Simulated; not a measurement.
# SiH4O4: molecular dynamics (part 1 of 2)

SiH4O4, computed with UKS BLYP/STO-3G.

It belongs to a series of runs on one base structure; here: dynamics from the start. Figures and captions count atoms from 1; the log counts them from 0 in places.

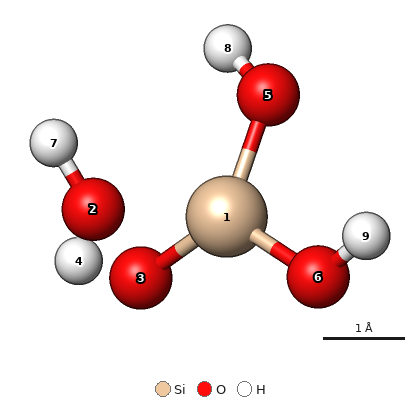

**Figure 1.** The input geometry (ball-and-stick view, seen at a tilt; atoms are numbered from 1 in the order of the input). Bond lengths as drawn: H–O 0.95 to 0.96 Å and O–Si 1.56 to 1.62 Å.

The input:
```yaml
crystal:
  periodic: [false, false, false]
  atoms:
    - { symbol: Si, position_ang: [-0.398, -0.3405, -0.1652] }
    - { symbol: O, position_ang: [1.4442, 0.1206, 0.652] }
    - { symbol: O, position_ang: [-0.4413, -1.1613, 1.1601] }
    - { symbol: H, position_ang: [0.7411, -0.6999, 1.3345] }
    - { symbol: O, position_ang: [-1.2099, 1.0336, -0.428] }
    - { symbol: O, position_ang: [-0.0835, -0.9985, -1.5871] }
    - { symbol: H, position_ang: [1.5296, 0.9661, 1.0886] }
    - { symbol: H, position_ang: [-1.5665, 1.5254, 0.3077] }
    - { symbol: H, position_ang: [-0.0156, -0.4454, -2.3626] }
magnetization:
  spin_polarized: true
basis:
  gaussian: { orbitals: STO-3G }
hamiltonian:
  xc: blyp
md:
  timestep: 0.5
  n_steps: 150
  ensemble: nve
  temperature: 600.0
  initial_velocities: maxwell_boltzmann
  seed: 681370
```

Hardware: 1 thread of Intel Xeon @ 2.50GHz (Skylake/Cascade Lake), 189 GiB of memory available, shared host.

Launched with:
```bash
dft run input.yaml --threads 1 --pin off --max-ram 2048MiB --backend cpu --events-out ev --progress --plain --runs-dir out
```

Output:
```
Engine: dft, x86_64-unknown-linux-gnu
Functional definition: BLYP
  parameter beta = 0.0042
  parameter a = 0.04918
  parameter b = 0.132
  parameter c = 0.2533
  parameter d = 0.349
  exchange = b88_x(beta = beta)
  correlation = lyp_c(a = a, b = b, c = c, d = d)
485 factors; integrals over basis functions are off by at most 9.6e-6 eV
mean field evaluation 1: about -15914.0439 eV, gradient 2.9e1 eV
mean field evaluation 2: about -15893.6448 eV, gradient 7.2e1 eV
mean field evaluation 4: about -15919.6973 eV, gradient 6.6e0 eV
mean field evaluation 8: about -15919.8924 eV, gradient 3.1e-1 eV
mean field evaluation 16: about -15919.8930 eV, gradient 1.8e-5 eV
mean field -15919.89302194 eV, -585.0452776653 hartree, gradient 1.8e-5 eV, S^2 0.000000; 0 other end points of the search recorded, 0 dependent functions left out
the calculation of the forces begins
reference -15919.89325991 eV, -585.0452864104 hartree; 25, 25 occupied and 8, 8 virtual orbitals, 485 factors
md step     0: t =     0.00 fs  T =   600.0 K  F+E_penalty+E_count = -15919.89302194 eV  E_kin = 0.542892 eV  conserved = -15919.35012995 eV  (26 SCF iters)
these checks for a lower state are left out or cut short: starts, cluster_reference, orbital_swaps, neighbouring_geometries, increment
485 factors; integrals over basis functions are off by at most 9.7e-6 eV
mean field -15919.96021714 eV, -585.0477470432 hartree, gradient 1.9e-5 eV, S^2 0.000000; 0 other end points of the search recorded, 0 dependent functions left out
the calculation of the forces begins
reference -15919.96045444 eV, -585.0477557640 hartree; 25, 25 occupied and 8, 8 virtual orbitals, 485 factors
md step     1: t =     0.50 fs  T =   671.3 K  F+E_penalty+E_count = -15919.96021714 eV  E_kin = 0.607422 eV  conserved = -15919.35279487 eV  (28 SCF iters)
[... from here on the SCF iterations and repeated set-up lines of each step are left out, up to the last step ...]
md step     2: t =     1.00 fs  T =   821.1 K  F+E_penalty+E_count = -15920.10092857 eV  E_kin = 0.742991 eV  conserved = -15919.35793709 eV  (28 SCF iters)
md step     3: t =     1.50 fs  T =   964.7 K  F+E_penalty+E_count = -15920.23479305 eV  E_kin = 0.872904 eV  conserved = -15919.36188941 eV  (29 SCF iters)
md step     4: t =     2.00 fs  T =  1032.5 K  F+E_penalty+E_count = -15920.29673691 eV  E_kin = 0.934221 eV  conserved = -15919.36251589 eV  (29 SCF iters)
md step     5: t =     2.50 fs  T =  1005.8 K  F+E_penalty+E_count = -15920.27046389 eV  E_kin = 0.910111 eV  conserved = -15919.36035242 eV  (30 SCF iters)
md step     6: t =     3.00 fs  T =   913.2 K  F+E_penalty+E_count = -15920.18343131 eV  E_kin = 0.826324 eV  conserved = -15919.35710689 eV  (30 SCF iters)
md step     7: t =     3.50 fs  T =   804.9 K  F+E_penalty+E_count = -15920.08246621 eV  E_kin = 0.728297 eV  conserved = -15919.35416939 eV  (30 SCF iters)
md step     8: t =     4.00 fs  T =   729.2 K  F+E_penalty+E_count = -15920.01201786 eV  E_kin = 0.659793 eV  conserved = -15919.35222528 eV  (30 SCF iters)
md step     9: t =     4.50 fs  T =   719.3 K  F+E_penalty+E_count = -15920.00234691 eV  E_kin = 0.650876 eV  conserved = -15919.35147138 eV  (30 SCF iters)
md step    10: t =     5.00 fs  T =   788.5 K  F+E_penalty+E_count = -15920.06538637 eV  E_kin = 0.713492 eV  conserved = -15919.35189427 eV  (30 SCF iters)
md step    11: t =     5.50 fs  T =   929.6 K  F+E_penalty+E_count = -15920.19449129 eV  E_kin = 0.841115 eV  conserved = -15919.35337673 eV  (30 SCF iters)
md step    12: t =     6.00 fs  T =  1117.1 K  F+E_penalty+E_count = -15920.36639545 eV  E_kin = 1.010748 eV  conserved = -15919.35564783 eV  (30 SCF iters)
md step    13: t =     6.50 fs  T =  1312.8 K  F+E_penalty+E_count = -15920.54598892 eV  E_kin = 1.187841 eV  conserved = -15919.35814769 eV  (30 SCF iters)
md step    14: t =     7.00 fs  T =  1476.1 K  F+E_penalty+E_count = -15920.69558393 eV  E_kin = 1.335580 eV  conserved = -15919.36000434 eV  (30 SCF iters)
md step    15: t =     7.50 fs  T =  1578.4 K  F+E_penalty+E_count = -15920.78850231 eV  E_kin = 1.428138 eV  conserved = -15919.36036394 eV  (29 SCF iters)
md step    16: t =     8.00 fs  T =  1616.4 K  F+E_penalty+E_count = -15920.82159217 eV  E_kin = 1.462530 eV  conserved = -15919.35906177 eV  (30 SCF iters)
md step    17: t =     8.50 fs  T =  1613.9 K  F+E_penalty+E_count = -15920.81718609 eV  E_kin = 1.460301 eV  conserved = -15919.35688537 eV  (28 SCF iters)
md step    18: t =     9.00 fs  T =  1609.7 K  F+E_penalty+E_count = -15920.81131492 eV  E_kin = 1.456476 eV  conserved = -15919.35483914 eV  (29 SCF iters)
md step    19: t =     9.50 fs  T =  1640.6 K  F+E_penalty+E_count = -15920.83803582 eV  E_kin = 1.484478 eV  conserved = -15919.35355751 eV  (28 SCF iters)
md step    20: t =    10.00 fs  T =  1728.5 K  F+E_penalty+E_count = -15920.91778411 eV  E_kin = 1.563980 eV  conserved = -15919.35380363 eV  (29 SCF iters)
md step    21: t =    10.50 fs  T =  1867.0 K  F+E_penalty+E_count = -15921.04538347 eV  E_kin = 1.689264 eV  conserved = -15919.35611971 eV  (28 SCF iters)
md step    22: t =    11.00 fs  T =  2016.7 K  F+E_penalty+E_count = -15921.18411118 eV  E_kin = 1.824784 eV  conserved = -15919.35932759 eV  (30 SCF iters)
md step    23: t =    11.50 fs  T =  2124.9 K  F+E_penalty+E_count = -15921.28381313 eV  E_kin = 1.922614 eV  conserved = -15919.36119940 eV  (30 SCF iters)
md step    24: t =    12.00 fs  T =  2157.7 K  F+E_penalty+E_count = -15921.31312215 eV  E_kin = 1.952371 eV  conserved = -15919.36075137 eV  (30 SCF iters)
md step    25: t =    12.50 fs  T =  2118.0 K  F+E_penalty+E_count = -15921.27510005 eV  E_kin = 1.916414 eV  conserved = -15919.35868585 eV  (30 SCF iters)
md step    26: t =    13.00 fs  T =  2035.9 K  F+E_penalty+E_count = -15921.19840982 eV  E_kin = 1.842167 eV  conserved = -15919.35624267 eV  (30 SCF iters)
md step    27: t =    13.50 fs  T =  1950.5 K  F+E_penalty+E_count = -15921.11917955 eV  E_kin = 1.764876 eV  conserved = -15919.35430367 eV  (30 SCF iters)
md step    28: t =    14.00 fs  T =  1894.1 K  F+E_penalty+E_count = -15921.06705157 eV  E_kin = 1.713802 eV  conserved = -15919.35324912 eV  (30 SCF iters)
md step    29: t =    14.50 fs  T =  1884.7 K  F+E_penalty+E_count = -15921.05851027 eV  E_kin = 1.705357 eV  conserved = -15919.35315339 eV  (30 SCF iters)
md step    30: t =    15.00 fs  T =  1924.4 K  F+E_penalty+E_count = -15921.09519810 eV  E_kin = 1.741248 eV  conserved = -15919.35395058 eV  (30 SCF iters)
md step    31: t =    15.50 fs  T =  1999.7 K  F+E_penalty+E_count = -15921.16486005 eV  E_kin = 1.809390 eV  conserved = -15919.35547020 eV  (29 SCF iters)
md step    32: t =    16.00 fs  T =  2085.4 K  F+E_penalty+E_count = -15921.24429734 eV  E_kin = 1.886924 eV  conserved = -15919.35737287 eV  (29 SCF iters)
md step    33: t =    16.50 fs  T =  2150.7 K  F+E_penalty+E_count = -15921.30512284 eV  E_kin = 1.946038 eV  conserved = -15919.35908435 eV  (29 SCF iters)
md step    34: t =    17.00 fs  T =  2169.4 K  F+E_penalty+E_count = -15921.32288402 eV  E_kin = 1.962956 eV  conserved = -15919.35992775 eV  (28 SCF iters)
md step    35: t =    17.50 fs  T =  2130.4 K  F+E_penalty+E_count = -15921.28716009 eV  E_kin = 1.927599 eV  conserved = -15919.35956115 eV  (28 SCF iters)
md step    36: t =    18.00 fs  T =  2042.3 K  F+E_penalty+E_count = -15921.20623980 eV  E_kin = 1.847883 eV  conserved = -15919.35835702 eV  (29 SCF iters)
md step    37: t =    18.50 fs  T =  1928.0 K  F+E_penalty+E_count = -15921.10153954 eV  E_kin = 1.744518 eV  conserved = -15919.35702176 eV  (27 SCF iters)
md step    38: t =    19.00 fs  T =  1814.2 K  F+E_penalty+E_count = -15920.99729132 eV  E_kin = 1.641499 eV  conserved = -15919.35579215 eV  (29 SCF iters)
md step    39: t =    19.50 fs  T =  1725.2 K  F+E_penalty+E_count = -15920.91569758 eV  E_kin = 1.560954 eV  conserved = -15919.35474395 eV  (27 SCF iters)
md step    40: t =    20.00 fs  T =  1678.3 K  F+E_penalty+E_count = -15920.87336947 eV  E_kin = 1.518578 eV  conserved = -15919.35479129 eV  (28 SCF iters)
md step    41: t =    20.50 fs  T =  1670.1 K  F+E_penalty+E_count = -15920.86787409 eV  E_kin = 1.511137 eV  conserved = -15919.35673697 eV  (28 SCF iters)
md step    42: t =    21.00 fs  T =  1667.4 K  F+E_penalty+E_count = -15920.86807911 eV  E_kin = 1.508671 eV  conserved = -15919.35940764 eV  (29 SCF iters)
md step    43: t =    21.50 fs  T =  1625.6 K  F+E_penalty+E_count = -15920.83155872 eV  E_kin = 1.470895 eV  conserved = -15919.36066380 eV  (30 SCF iters)
md step    44: t =    22.00 fs  T =  1520.5 K  F+E_penalty+E_count = -15920.73555856 eV  E_kin = 1.375813 eV  conserved = -15919.35974520 eV  (30 SCF iters)
md step    45: t =    22.50 fs  T =  1361.8 K  F+E_penalty+E_count = -15920.58970363 eV  E_kin = 1.232226 eV  conserved = -15919.35747785 eV  (30 SCF iters)
md step    46: t =    23.00 fs  T =  1183.0 K  F+E_penalty+E_count = -15920.42544246 eV  E_kin = 1.070383 eV  conserved = -15919.35505946 eV  (30 SCF iters)
md step    47: t =    23.50 fs  T =  1022.4 K  F+E_penalty+E_count = -15920.27836780 eV  E_kin = 0.925092 eV  conserved = -15919.35327620 eV  (30 SCF iters)
md step    48: t =    24.00 fs  T =   909.7 K  F+E_penalty+E_count = -15920.17556230 eV  E_kin = 0.823123 eV  conserved = -15919.35243923 eV  (30 SCF iters)
md step    49: t =    24.50 fs  T =   859.2 K  F+E_penalty+E_count = -15920.12998306 eV  E_kin = 0.777404 eV  conserved = -15919.35257947 eV  (31 SCF iters)
md step    50: t =    25.00 fs  T =   868.6 K  F+E_penalty+E_count = -15920.13950179 eV  E_kin = 0.785912 eV  conserved = -15919.35358992 eV  (31 SCF iters)
md step    51: t =    25.50 fs  T =   921.0 K  F+E_penalty+E_count = -15920.18855735 eV  E_kin = 0.833313 eV  conserved = -15919.35524388 eV  (31 SCF iters)
md step    52: t =    26.00 fs  T =   989.1 K  F+E_penalty+E_count = -15920.25205960 eV  E_kin = 0.894930 eV  conserved = -15919.35712942 eV  (30 SCF iters)
md step    53: t =    26.50 fs  T =  1042.9 K  F+E_penalty+E_count = -15920.30228266 eV  E_kin = 0.943662 eV  conserved = -15919.35862101 eV  (29 SCF iters)
md step    54: t =    27.00 fs  T =  1060.6 K  F+E_penalty+E_count = -15920.31869653 eV  E_kin = 0.959610 eV  conserved = -15919.35908651 eV  (29 SCF iters)
md step    55: t =    27.50 fs  T =  1037.7 K  F+E_penalty+E_count = -15920.29729085 eV  E_kin = 0.938947 eV  conserved = -15919.35834380 eV  (29 SCF iters)
md step    56: t =    28.00 fs  T =   990.1 K  F+E_penalty+E_count = -15920.25277119 eV  E_kin = 0.895876 eV  conserved = -15919.35689524 eV  (28 SCF iters)
md step    57: t =    28.50 fs  T =   945.5 K  F+E_penalty+E_count = -15920.21085572 eV  E_kin = 0.855478 eV  conserved = -15919.35537732 eV  (30 SCF iters)
md step    58: t =    29.00 fs  T =   933.2 K  F+E_penalty+E_count = -15920.19833620 eV  E_kin = 0.844340 eV  conserved = -15919.35399660 eV  (30 SCF iters)
md step    59: t =    29.50 fs  T =   977.6 K  F+E_penalty+E_count = -15920.23783308 eV  E_kin = 0.884556 eV  conserved = -15919.35327707 eV  (29 SCF iters)
md step    60: t =    30.00 fs  T =  1087.2 K  F+E_penalty+E_count = -15920.33828358 eV  E_kin = 0.983759 eV  conserved = -15919.35452409 eV  (30 SCF iters)
md step    61: t =    30.50 fs  T =  1237.8 K  F+E_penalty+E_count = -15920.47775620 eV  E_kin = 1.119950 eV  conserved = -15919.35780591 eV  (29 SCF iters)
md step    62: t =    31.00 fs  T =  1375.0 K  F+E_penalty+E_count = -15920.60490697 eV  E_kin = 1.244115 eV  conserved = -15919.36079166 eV  (30 SCF iters)
md step    63: t =    31.50 fs  T =  1448.9 K  F+E_penalty+E_count = -15920.67227890 eV  E_kin = 1.310957 eV  conserved = -15919.36132220 eV  (30 SCF iters)
md step    64: t =    32.00 fs  T =  1446.0 K  F+E_penalty+E_count = -15920.66781998 eV  E_kin = 1.308341 eV  conserved = -15919.35947874 eV  (30 SCF iters)
md step    65: t =    32.50 fs  T =  1391.4 K  F+E_penalty+E_count = -15920.61569692 eV  E_kin = 1.259007 eV  conserved = -15919.35668981 eV  (30 SCF iters)
md step    66: t =    33.00 fs  T =  1328.6 K  F+E_penalty+E_count = -15920.55635311 eV  E_kin = 1.202118 eV  conserved = -15919.35423496 eV  (31 SCF iters)
md step    67: t =    33.50 fs  T =  1297.7 K  F+E_penalty+E_count = -15920.52691885 eV  E_kin = 1.174180 eV  conserved = -15919.35273847 eV  (30 SCF iters)
md step    68: t =    34.00 fs  T =  1324.4 K  F+E_penalty+E_count = -15920.55067634 eV  E_kin = 1.198333 eV  conserved = -15919.35234307 eV  (30 SCF iters)
md step    69: t =    34.50 fs  T =  1415.8 K  F+E_penalty+E_count = -15920.63400507 eV  E_kin = 1.281027 eV  conserved = -15919.35297797 eV  (30 SCF iters)
md step    70: t =    35.00 fs  T =  1561.2 K  F+E_penalty+E_count = -15920.76711238 eV  E_kin = 1.412623 eV  conserved = -15919.35448925 eV  (29 SCF iters)
md step    71: t =    35.50 fs  T =  1735.1 K  F+E_penalty+E_count = -15920.92656709 eV  E_kin = 1.569945 eV  conserved = -15919.35662197 eV  (30 SCF iters)
md step    72: t =    36.00 fs  T =  1901.9 K  F+E_penalty+E_count = -15921.07975729 eV  E_kin = 1.720833 eV  conserved = -15919.35892412 eV  (30 SCF iters)
md step    73: t =    36.50 fs  T =  2024.5 K  F+E_penalty+E_count = -15921.19247555 eV  E_kin = 1.831779 eV  conserved = -15919.36069627 eV  (29 SCF iters)
md step    74: t =    37.00 fs  T =  2076.4 K  F+E_penalty+E_count = -15921.23991876 eV  E_kin = 1.878734 eV  conserved = -15919.36118442 eV  (29 SCF iters)
md step    75: t =    37.50 fs  T =  2053.4 K  F+E_penalty+E_count = -15921.21794061 eV  E_kin = 1.857938 eV  conserved = -15919.36000271 eV  (28 SCF iters)
md step    76: t =    38.00 fs  T =  1979.3 K  F+E_penalty+E_count = -15921.14832611 eV  E_kin = 1.790906 eV  conserved = -15919.35742044 eV  (28 SCF iters)
md step    77: t =    38.50 fs  T =  1900.5 K  F+E_penalty+E_count = -15921.07393988 eV  E_kin = 1.719644 eV  conserved = -15919.35429544 eV  (29 SCF iters)
md step    78: t =    39.00 fs  T =  1869.9 K  F+E_penalty+E_count = -15921.04410100 eV  E_kin = 1.691941 eV  conserved = -15919.35216016 eV  (28 SCF iters)
md step    79: t =    39.50 fs  T =  1920.0 K  F+E_penalty+E_count = -15921.09015755 eV  E_kin = 1.737299 eV  conserved = -15919.35285817 eV  (28 SCF iters)
md step    80: t =    40.00 fs  T =  2037.1 K  F+E_penalty+E_count = -15921.19965204 eV  E_kin = 1.843170 eV  conserved = -15919.35648239 eV  (28 SCF iters)
md step    81: t =    40.50 fs  T =  2162.4 K  F+E_penalty+E_count = -15921.31698103 eV  E_kin = 1.956542 eV  conserved = -15919.36043887 eV  (28 SCF iters)
md step    82: t =    41.00 fs  T =  2231.0 K  F+E_penalty+E_count = -15921.38077172 eV  E_kin = 2.018691 eV  conserved = -15919.36208042 eV  (28 SCF iters)
md step    83: t =    41.50 fs  T =  2212.2 K  F+E_penalty+E_count = -15921.36264728 eV  E_kin = 2.001625 eV  conserved = -15919.36102244 eV  (28 SCF iters)
md step    84: t =    42.00 fs  T =  2118.0 K  F+E_penalty+E_count = -15921.27493530 eV  E_kin = 1.916431 eV  conserved = -15919.35850432 eV  (28 SCF iters)
md step    85: t =    42.50 fs  T =  1987.0 K  F+E_penalty+E_count = -15921.15377955 eV  E_kin = 1.797900 eV  conserved = -15919.35587938 eV  (29 SCF iters)
md step    86: t =    43.00 fs  T =  1862.3 K  F+E_penalty+E_count = -15921.03891605 eV  E_kin = 1.685010 eV  conserved = -15919.35390557 eV  (29 SCF iters)
md step    87: t =    43.50 fs  T =  1777.6 K  F+E_penalty+E_count = -15920.96122239 eV  E_kin = 1.608390 eV  conserved = -15919.35283237 eV  (29 SCF iters)
md step    88: t =    44.00 fs  T =  1752.1 K  F+E_penalty+E_count = -15920.93795859 eV  E_kin = 1.585298 eV  conserved = -15919.35266031 eV  (29 SCF iters)
md step    89: t =    44.50 fs  T =  1789.3 K  F+E_penalty+E_count = -15920.97226672 eV  E_kin = 1.618967 eV  conserved = -15919.35330014 eV  (29 SCF iters)
md step    90: t =    45.00 fs  T =  1878.7 K  F+E_penalty+E_count = -15921.05447243 eV  E_kin = 1.699863 eV  conserved = -15919.35460947 eV  (28 SCF iters)
md step    91: t =    45.50 fs  T =  1998.4 K  F+E_penalty+E_count = -15921.16453049 eV  E_kin = 1.808190 eV  conserved = -15919.35634094 eV  (28 SCF iters)
md step    92: t =    46.00 fs  T =  2119.9 K  F+E_penalty+E_count = -15921.27623956 eV  E_kin = 1.918160 eV  conserved = -15919.35807994 eV  (28 SCF iters)
md step    93: t =    46.50 fs  T =  2215.4 K  F+E_penalty+E_count = -15921.36386700 eV  E_kin = 2.004558 eV  conserved = -15919.35930928 eV  (28 SCF iters)
md step    94: t =    47.00 fs  T =  2265.9 K  F+E_penalty+E_count = -15921.40990390 eV  E_kin = 2.050219 eV  conserved = -15919.35968529 eV  (27 SCF iters)
md step    95: t =    47.50 fs  T =  2266.4 K  F+E_penalty+E_count = -15921.40992555 eV  E_kin = 2.050643 eV  conserved = -15919.35928288 eV  (26 SCF iters)
md step    96: t =    48.00 fs  T =  2225.0 K  F+E_penalty+E_count = -15921.37156115 eV  E_kin = 2.013237 eV  conserved = -15919.35832391 eV  (26 SCF iters)
md step    97: t =    48.50 fs  T =  2160.1 K  F+E_penalty+E_count = -15921.31131965 eV  E_kin = 1.954529 eV  conserved = -15919.35679086 eV  (27 SCF iters)
md step    98: t =    49.00 fs  T =  2098.4 K  F+E_penalty+E_count = -15921.25371601 eV  E_kin = 1.898707 eV  conserved = -15919.35500856 eV  (27 SCF iters)
md step    99: t =    49.50 fs  T =  2067.3 K  F+E_penalty+E_count = -15921.22490309 eV  E_kin = 1.870560 eV  conserved = -15919.35434270 eV  (27 SCF iters)
md step   100: t =    50.00 fs  T =  2075.0 K  F+E_penalty+E_count = -15921.23336938 eV  E_kin = 1.877522 eV  conserved = -15919.35584733 eV  (27 SCF iters)
md step   101: t =    50.50 fs  T =  2097.6 K  F+E_penalty+E_count = -15921.25638101 eV  E_kin = 1.897957 eV  conserved = -15919.35842439 eV  (27 SCF iters)
md step   102: t =    51.00 fs  T =  2095.0 K  F+E_penalty+E_count = -15921.25550893 eV  E_kin = 1.895622 eV  conserved = -15919.35988655 eV  (28 SCF iters)
md step   103: t =    51.50 fs  T =  2042.6 K  F+E_penalty+E_count = -15921.20747244 eV  E_kin = 1.848172 eV  conserved = -15919.35930075 eV  (28 SCF iters)
md step   104: t =    52.00 fs  T =  1946.7 K  F+E_penalty+E_count = -15921.11873546 eV  E_kin = 1.761391 eV  conserved = -15919.35734428 eV  (27 SCF iters)
md step   105: t =    52.50 fs  T =  1836.6 K  F+E_penalty+E_count = -15921.01701294 eV  E_kin = 1.661831 eV  conserved = -15919.35518205 eV  (27 SCF iters)
md step   106: t =    53.00 fs  T =  1746.9 K  F+E_penalty+E_count = -15920.93430365 eV  E_kin = 1.580660 eV  conserved = -15919.35364355 eV  (28 SCF iters)
md step   107: t =    53.50 fs  T =  1702.9 K  F+E_penalty+E_count = -15920.89386359 eV  E_kin = 1.540774 eV  conserved = -15919.35308985 eV  (28 SCF iters)
md step   108: t =    54.00 fs  T =  1713.6 K  F+E_penalty+E_count = -15920.90403605 eV  E_kin = 1.550470 eV  conserved = -15919.35356588 eV  (28 SCF iters)
md step   109: t =    54.50 fs  T =  1770.9 K  F+E_penalty+E_count = -15920.95727930 eV  E_kin = 1.602375 eV  conserved = -15919.35490381 eV  (28 SCF iters)
md step   110: t =    55.00 fs  T =  1852.7 K  F+E_penalty+E_count = -15921.03301733 eV  E_kin = 1.676327 eV  conserved = -15919.35668997 eV  (28 SCF iters)
md step   111: t =    55.50 fs  T =  1930.1 K  F+E_penalty+E_count = -15921.10458029 eV  E_kin = 1.746366 eV  conserved = -15919.35821406 eV  (27 SCF iters)
md step   112: t =    56.00 fs  T =  1980.3 K  F+E_penalty+E_count = -15921.15048367 eV  E_kin = 1.791828 eV  conserved = -15919.35865582 eV  (28 SCF iters)
md step   113: t =    56.50 fs  T =  1999.0 K  F+E_penalty+E_count = -15921.16650519 eV  E_kin = 1.808779 eV  conserved = -15919.35772581 eV  (26 SCF iters)
md step   114: t =    57.00 fs  T =  2003.4 K  F+E_penalty+E_count = -15921.16897525 eV  E_kin = 1.812685 eV  conserved = -15919.35629053 eV  (27 SCF iters)
```

The BLYP/STO-3G dynamics run behind this (9 atoms in its input) took 9.7 min on one thread of Intel Xeon at 2.5 GHz (Skylake/Cascade Lake). The machine was shared, so the time is rough. The program was a development build.
